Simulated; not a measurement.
# MoS₂: electron bands

A single layer of MoS₂ with a hexagonal cell, 3.1 Å from its lowest to its highest nuclei; a = 3.140 Å in the plane. The plot shows bands computed with PBEsol (a plane-wave cutoff of 420 eV and 12 × 12 × 1 k-points). Dots are the computed points. Zero is the top of the valence band.

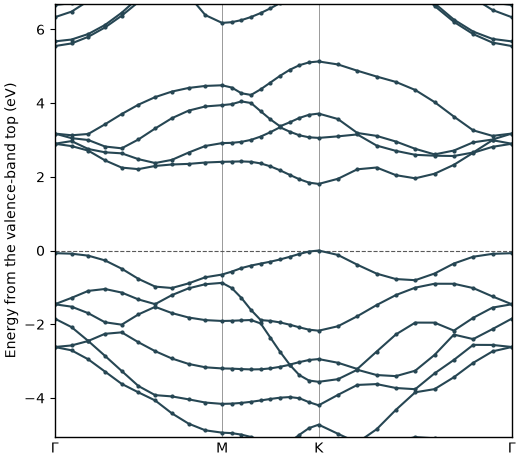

Both band edges lie at K on this path. The gap is 1.81 eV and direct on this path, to within 0.01 eV. Gaps from PBEsol tend to fall short of measured ones, often by a third or more. Spin–orbit coupling isn't included.

| point | highest filled (eV) | lowest empty (eV) | difference (eV) |
| --- | --- | --- | --- |
| Γ | −0.07 | 2.90 | 2.97 |
| M | −0.65 | 2.41 | 3.06 |
| K | 0.00 | 1.81 | 1.81 |

The run (SCF and bands, PBEsol, MoS2, 3 atoms, k-mesh 12×12×1, cutoff 420 eV) took 14 s on 4 threads of Arm Neoverse V1, shared host.
